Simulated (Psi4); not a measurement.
# SiH2: single-point calculation

The run: single-point calculation of SiH2, SMILES [SiH2]. Method and program: CCSD(T)/cc-pVDZ, RHF (Psi4 1.11).

The geometry was optimised with B97-3c/def2-mTZVP.

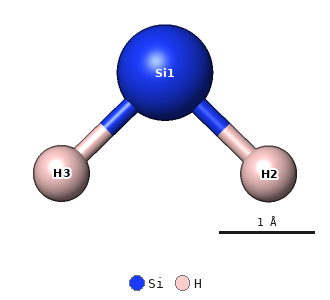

Fig. 1: The structure as given in the input (ball-and-stick view, seen on its broad side; atoms are numbered from 1 in the order of the input).

Input (job.dat)
```
memory 1600 mb

molecule m {
  0 1
  Si    -1.05395884     0.80650298    -0.41820773
  H      1.46344548     1.13588792     0.95841807
  H     -0.64337994    -2.04590632    -0.60205163
  units au
  symmetry c1
}

set {
  basis cc-pVDZ
  reference rhf
  scf_type pk
  freeze_core true
}

energy('ccsd(t)')
print_variables()
```

Hardware: 1 thread of AMD EPYC (Zen 5), 96 GiB of memory available, shared host.

Run as:
```bash
psi4 -i job.dat -o job.out -n 1
```

What the program printed
```
Psi4 1.11 release

   => Loading Basis Set <=

    Name: CC-PVDZ
    Role: ORBITAL
    Keyword: BASIS

         ---------------------------------------------------------
                                   SCF
                              RHF Reference
                        1 Threads,   1525 MiB Core
         ---------------------------------------------------------

  ==> Geometry <==

    Molecular point group: c1
    Full point group: Cs

    Geometry (in Bohr), charge = 0, multiplicity = 1:

       Center              X                  Y                   Z               Mass
    ------------   -----------------  -----------------  -----------------  -----------------
         SI          -0.105714714452     0.085431667550     0.000000000000    27.976926534650
         H            2.763213393098     0.417348910229    -0.000000000000     1.007825032230
         H            0.171395993715    -2.788906879462     0.000000000000     1.007825032230

  Running in c1 symmetry.

  Rotational constants: A =      7.82764  B =      7.02832  C =      3.70324 [cm^-1]
  Rotational constants: A = 234666.67574  B = 210703.75411  C = 111020.27937 [MHz]
  Nuclear repulsion =    9.938296527346909

  Charge       = 0
  Multiplicity = 1
  Electrons    = 16
  Nalpha       = 8
  Nbeta        = 8

  ==> Algorithm <==

  SCF Algorithm Type is PK.
  DIIS enabled.
  MOM disabled.
  Fractional occupation disabled.
  Guess Type is SAD.
  Energy threshold   = 1.00e-08
  Density threshold  = 1.00e-08
  Integral threshold = 1.00e-12

  ==> Primary Basis <==

  Basis Set: CC-PVDZ
    Blend: CC-PVDZ
    Number of shells: 14
    Number of basis functions: 28
    Number of Cartesian functions: 29
    Spherical Harmonics?: true
    Max angular momentum: 2

  ==> Integral Setup <==

  Using in-core PK algorithm.
   Calculation information:
      Number of atoms:                   3
      Number of AO shells:              14
      Number of primitives:             60
      Number of atomic orbitals:        29
      Number of basis functions:        28

      Integral cutoff                 1.00e-12
      Number of threads:                 1

  Performing in-core PK
  Using 165242 doubles for integral storage.
  We computed 5565 shell quartets total.
  Whereas there are 5565 unique shell quartets.

  ==> DiskJK: Disk-Based J/K Matrices <==

    J tasked:                  Yes
    K tasked:                  Yes
    wK tasked:                  No
    Memory [MiB]:             1144
    Schwarz Cutoff:          1E-12

  Minimum eigenvalue in the overlap matrix is 2.1963500121E-02.
  Reciprocal condition number of the overlap matrix is 6.3871540977E-03.
    Using symmetric orthogonalization.

  ==> Pre-Iterations <==

  SCF Guess: Superposition of Atomic Densities via on-the-fly atomic UHF (no occupation information).

   -------------------------
    Irrep   Nso     Nmo
   -------------------------
     A         28      28
   -------------------------
    Total      28      28
   -------------------------

  ==> Iterations <==

                        Total Energy        Delta E     RMS |[F,P]|

   @RHF iter SAD:  -289.44341766683118   -2.89443e+02   0.00000e+00
   @RHF iter   1:  -290.01198236891844   -5.68565e-01   2.45230e-03 ADIIS/DIIS
   @RHF iter   2:  -290.01769777439875   -5.71541e-03   6.69648e-04 ADIIS/DIIS
   @RHF iter   3:  -290.01827451439544   -5.76740e-04   1.46233e-04 ADIIS/DIIS
   @RHF iter   4:  -290.01830870915177   -3.41948e-05   2.35848e-05 DIIS
   @RHF iter   5:  -290.01830951610162   -8.06950e-07   2.59732e-06 DIIS
   @RHF iter   6:  -290.01830952371262   -7.61099e-09   4.04812e-07 DIIS
   @RHF iter   7:  -290.01830952391691   -2.04295e-10   5.25404e-08 DIIS
   @RHF iter   8:  -290.01830952392061   -3.69482e-12   6.85993e-09 DIIS
  Energy and wave function converged.

  ==> Post-Iterations <==

    Orbital Energies [Eh]
    ---------------------

    Doubly Occupied:

       1A    -68.805528     2A     -6.150180     3A     -4.253713
       4A     -4.251469     5A     -4.250353     6A     -0.673666
       7A     -0.452720     8A     -0.338211

    Virtual:

       9A      0.010157    10A      0.153486    11A      0.205931
      12A      0.391494    13A      0.424445    14A      0.461933
      15A      0.483116    16A      0.524664    17A      0.531545
      18A      0.535736    19A      0.607328    20A      0.659606
      21A      0.893822    22A      1.064987    23A      1.588434
      24A      1.635934    25A      1.717628    26A      1.810575
      27A      2.167848    28A      2.204149

    Final Occupation by Irrep:
              A
    DOCC [     8 ]
    NA   [     8 ]
    NB   [     8 ]

  @RHF Final Energy:  -290.01830952392061

   => Energetics <=

    Nuclear Repulsion Energy =              9.9382965273469086
    One-Electron Energy =                -421.5615291081122109
    Two-Electron Energy =                 121.6049230568446973
    Total Energy =                       -290.0183095239206068

Computation Completed

Properties will be evaluated at   0.000000,   0.000000,   0.000000 [a0]

Properties computed using the SCF density matrix

 Multipole Moments:

 ------------------------------------------------------------------------------------
     Multipole            Electronic (a.u.)      Nuclear  (a.u.)        Total (a.u.)
 ------------------------------------------------------------------------------------

 L = 1.  Multiply by 2.5417464519 to convert [e a0] to [Debye]
 Dipole X            :         -1.3855040            1.4546034            0.0690994
 Dipole Y            :          1.1194459           -1.1755146           -0.0560687
 Dipole Z            :         -0.0000000           -0.0000000           -0.0000000
 Magnitude           :                                                    0.0889856

 ------------------------------------------------------------------------------------

	total time  =          0 seconds =       0.00 minutes
 MINTS: Wrapper to libmints.

   Calculation information:
      Number of threads:                 1
      Number of atoms:                   3
      Number of AO shells:              14
      Number of SO shells:              14
      Number of primitives:             60
      Number of atomic orbitals:        29
      Number of basis functions:        28

      Number of irreps:                  1
      Integral cutoff                 1.00e-12
      Number of functions per irrep: [  28 ]

 OEINTS: Overlap, kinetic, potential, dipole, and quadrupole integrals
         stored in file 35.

      Computing two-electron integrals...done
      Computed 38687 non-zero two-electron integrals.
        Stored in file 33.

	Wfn Parameters:
	--------------------
	Wavefunction         = CCSD_T
	Number of irreps     = 1
	Number of MOs        = 28
	Number of active MOs = 23
	AO-Basis             = NONE
	Semicanonical        = false
	Reference            = RHF
	Print Level          = 1

	IRREP	# MOs	# FZDC	# DOCC	# SOCC	# VIRT	# FZVR
	-----	-----	------	------	------	------	------
	 A	   28	    5	    3	    0	    20	    0
	Transforming integrals...
	IWL integrals will be deleted.
	(OO|OO)...
	Presorting SO-basis two-electron integrals.
	Sorting File: SO Ints (nn|nn) nbuckets = 1
	Constructing frozen core operators
	Starting first half-transformation.
	Sorting half-transformed integrals.
	First half integral transformation complete.
	Starting second half-transformation.
	Two-electron integral transformation complete.
	(OO|OV)...
	Starting second half-transformation.
	Two-electron integral transformation complete.
	(OO|VV)...
	Starting second half-transformation.
	Two-electron integral transformation complete.
	(OV|OO)...
	Starting first half-transformation.
	Sorting half-transformed integrals.
	First half integral transformation complete.
	Starting second half-transformation.
	Two-electron integral transformation complete.
	(OV|OV)...
	Starting second half-transformation.
	Two-electron integral transformation complete.
	(OV|VV)...
	Starting second half-transformation.
	Two-electron integral transformation complete.
	(VV|OO)...
	Starting first half-transformation.
	Sorting half-transformed integrals.
	First half integral transformation complete.
	Starting second half-transformation.
	Two-electron integral transformation complete.
	(VV|OV)...
	Starting second half-transformation.
	Two-electron integral transformation complete.
	(VV|VV)...
	Starting second half-transformation.
	Two-electron integral transformation complete.
	Frozen core energy     =   -292.09650463946400

	Size of irrep 0 of <ab|cd> integrals:      0.160 (MW) /      1.280 (MB)
	Total:                                     0.160 (MW) /      1.280 (MB)

	Size of irrep 0 of <ia|bc> integrals:      0.024 (MW) /      0.192 (MB)
	Total:                                     0.024 (MW) /      0.192 (MB)

	Size of irrep 0 of tijab amplitudes:       0.004 (MW) /      0.029 (MB)
	Total:                                     0.004 (MW) /      0.029 (MB)

	Nuclear Rep. energy          =      9.93829652734691
	SCF energy                   =   -290.01830952392061
	One-electron energy          =    -12.79100748379583
	Two-electron energy          =      4.93090607199221
	Reference energy             =   -290.01830952392072

	total time  =          1 seconds =       0.02 minutes
            **************************
            *                        *
            *        CCENERGY        *
            *                        *
            **************************

    Nuclear Rep. energy (wfn)     =    9.938296527346909
    SCF energy          (wfn)     = -290.018309523920607
    Reference energy    (file100) = -290.018309523920720

    Input parameters:
    -----------------
    Wave function   =     CCSD_T
    Reference wfn   =     RHF
    Brueckner       =     No
    Memory (Mbytes) =     1600.0
    Maxiter         =     50
    R_Convergence   =     1.0e-07
    E_Convergence   =     1.0e-06
    Restart         =     Yes
    DIIS            =     Yes
    AO Basis        =     NONE
    ABCD            =     NEW
    Cache Level     =     2
    Cache Type      =     LOW
    Print Level     =     1
    Num. of threads =     1
    # Amps to Print =     10
    Print MP2 Amps? =     No
    Analyze T2 Amps =     No
    Print Pair Ener =     No
    Local CC        =     No
    SCS-MP2         =     False
    SCSN-MP2        =     False
    SCS-CCSD        =     False

MP2 correlation energy -0.0883595062243980
                Solving CC Amplitude Equations
                ------------------------------
  Iter             Energy              RMS        T1Diag      D1Diag    New D1Diag    D2Diag
  ----     ---------------------    ---------   ----------  ----------  ----------   --------
     0        -0.088359506224398    0.000e+00    0.000000    0.000000    0.000000    0.138355
     1        -0.107808797779700    6.073e-02    0.006453    0.012012    0.012012    0.181057
     2        -0.116402789533875    2.613e-02    0.011389    0.021879    0.021879    0.209855
     3        -0.116790479109006    8.236e-03    0.013303    0.025961    0.025961    0.219165
     4        -0.116903334773088    2.490e-03    0.013718    0.026968    0.026968    0.221755
     5        -0.116876200854273    8.451e-04    0.013743    0.027091    0.027091    0.222094
     6        -0.116875676868234    2.954e-04    0.013719    0.027072    0.027072    0.222235
     7        -0.116879427513827    8.004e-05    0.013703    0.027040    0.027040    0.222281
     8        -0.116877069495405    2.048e-05    0.013696    0.027024    0.027024    0.222275
     9        -0.116877410409486    5.819e-06    0.013694    0.027021    0.027021    0.222278
    10        -0.116877394180546    1.370e-06    0.013694    0.027021    0.027021    0.222278
    11        -0.116877398771017    3.394e-07    0.013694    0.027020    0.027020    0.222278
    12        -0.116877392346388    9.171e-08    0.013694    0.027020    0.027020    0.222278

    Iterations converged.

    Largest TIA Amplitudes:
              2   2         0.0169026071
              1   1         0.0154407693
              0   2        -0.0151377133
              2   3         0.0083341800
              0  11         0.0079358602
              1  13         0.0069798841
              2   7         0.0069685524
              2  11        -0.0063458145
              1  10        -0.0053050318
              2   5        -0.0048466975

    Largest TIjAb Amplitudes:
      2   2   0   0        -0.1058951546
      2   2   1   1        -0.0726677023
      2   2   0   9         0.0507815565
      2   2   9   0         0.0507815565
      0   0   0   0        -0.0447245285
      1   1   1   1        -0.0427669657
      2   2   5   5        -0.0421135592
      0   2   0   0         0.0415186021
      2   0   0   0         0.0415186021
      2   2   9   9        -0.0366781512

    SCF energy       (wfn)                    = -290.018309523920607
    Reference energy (file100)                = -290.018309523920720

    Opposite-spin MP2 correlation energy      =   -0.079223220816863
    Same-spin MP2 correlation energy          =   -0.009136285407535
    Singles MP2 correlation energy            =   -0.000000000000000
    MP2 correlation energy                    =   -0.088359506224398
      * MP2 total energy                      = -290.106669030145099

    Opposite-spin CCSD correlation energy     =   -0.107012003046773
    Same-spin CCSD correlation energy         =   -0.009865389299615
    Singles CCSD correlation energy           =    0.000000000000000
    CCSD correlation energy                   =   -0.116877392346388
      * CCSD total energy                     = -290.135186916267116

            **************************
            *                        *
            *        CCTRIPLES       *
            *                        *
            **************************

    Wave function   =    CCSD_T
    Reference wfn   =      RHF

    Nuclear Rep. energy (wfn)                =    9.938296527346909
    SCF energy          (wfn)                = -290.018309523920607
    Reference energy    (file100)            = -290.018309523920720
    CCSD energy         (file100)            =   -0.116877392346388
    Total CCSD energy   (file100)            = -290.135186916267116

    Number of ijk index combinations:               10
    Approx. words needed per explicit thread:           32000
    Number of threads for explicit ijk threading:    1

    MKL num_threads set to 1 for explicit threading.

    (T) energy                                =   -0.002250995679307
      * CCSD(T) total energy                  = -290.137437911946392

  Variable Map:
  ----------------------------------------------------------------------------
  "(T) CORRECTION ENERGY"                 =>      -0.002250995679
  "CC D1 DIAGNOSTIC"                      =>       0.027020444398
  "CC D2 DIAGNOSTIC"                      =>       0.222277982232
  "CC NEW D1 DIAGNOSTIC"                  =>       0.027020444398
  "CC T1 DIAGNOSTIC"                      =>       0.013694161809
  "CCSD CORRELATION ENERGY"               =>      -0.116877392346
  "CCSD DOUBLES ENERGY"                   =>      -0.116877392346
  "CCSD ITERATIONS"                       =>      12.000000000000
  "CCSD OPPOSITE-SPIN CORRELATION ENERGY" =>      -0.107012003047
  "CCSD SAME-SPIN CORRELATION ENERGY"     =>      -0.009865389300
  "CCSD SINGLES ENERGY"                   =>       0.000000000000
  "CCSD TOTAL ENERGY"                     =>    -290.135186916267
  "CCSD(T) CORRELATION ENERGY"            =>      -0.119128388026
  "CCSD(T) TOTAL ENERGY"                  =>    -290.137437911946
  "CURRENT CORRELATION ENERGY"            =>      -0.119128388026
  "CURRENT ENERGY"                        =>    -290.137437911946
  "CURRENT REFERENCE ENERGY"              =>    -290.018309523921
  "DD SOLVATION ENERGY"                   =>       0.000000000000
  "HF KINETIC ENERGY"                     =>     289.969967541242
  "HF POTENTIAL ENERGY"                   =>    -579.988277065162
  "HF TOTAL ENERGY"                       =>    -290.018309523921
  "HF VIRIAL RATIO"                       =>       2.000166713757
  "MP2 CORRELATION ENERGY"                =>      -0.088359506224
  "MP2 DOUBLES ENERGY"                    =>      -0.088359506224
  "MP2 OPPOSITE-SPIN CORRELATION ENERGY"  =>      -0.079223220817
  "MP2 SAME-SPIN CORRELATION ENERGY"      =>      -0.009136285408
  "MP2 SINGLES ENERGY"                    =>      -0.000000000000
  "MP2 TOTAL ENERGY"                      =>    -290.106669030145
  "NUCLEAR REPULSION ENERGY"              =>       9.938296527347
  "ONE-ELECTRON ENERGY"                   =>    -421.561529108112
  "PCM POLARIZATION ENERGY"               =>       0.000000000000
  "PE ENERGY"                             =>       0.000000000000
  "SCF ITERATION ENERGY"                  =>    -290.018309523921
  "SCF ITERATIONS"                        =>       8.000000000000
  "SCF TOTAL ENERGY"                      =>    -290.018309523921
  "TWO-ELECTRON ENERGY"                   =>     121.604923056845

  Array Variable Map:
  ----------------------------------------------------------------------------
  "CURRENT DIPOLE"                        =>       0.069099410470 ... -0.000000000000 1 by 3
  "SCF DIPOLE"                            =>       0.069099410470 ... -0.000000000000 1 by 3
  "SCF TOTAL ENERGIES"                    =>    -289.443417666831 ... -290.018309523921 1 by 9

    Psi4 run time: 0:00:02.69
```

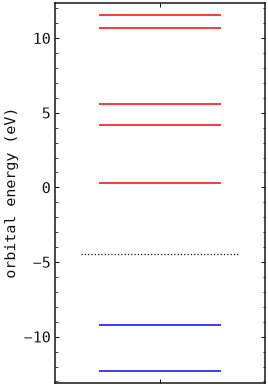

Fig. 2: Orbital energies near the frontier (SCF reference); the dotted line parts filled from empty levels, and levels within 0.02 eV of each other stand side by side. Highest filled −9.20 eV, lowest empty 0.28 eV, 9.48 eV apart.

Key numbers

```json
{"quantity": "outcome", "value": "converged"}
{"quantity": "total energy", "value": "−290.137438 hartree"}
{"quantity": "SCF energy", "value": "−290.018310 hartree"}
{"quantity": "MP2 energy", "value": "−290.106669 hartree"}
{"quantity": "CCSD energy", "value": "−290.135187 hartree"}
{"quantity": "correlation energy", "value": "−0.119128 hartree"}
{"quantity": "(T) correction", "value": "−0.002251 hartree"}
{"quantity": "basis functions", "value": "28"}
{"quantity": "T1 diagnostic", "value": "0.014"}
{"quantity": "HOMO of the SCF reference", "value": "−9.20 eV"}
{"quantity": "LUMO of the SCF reference", "value": "0.28 eV"}
{"quantity": "wall time", "value": "3.6 s"}
{"quantity": "peak memory", "value": "0.27 GiB"}
```
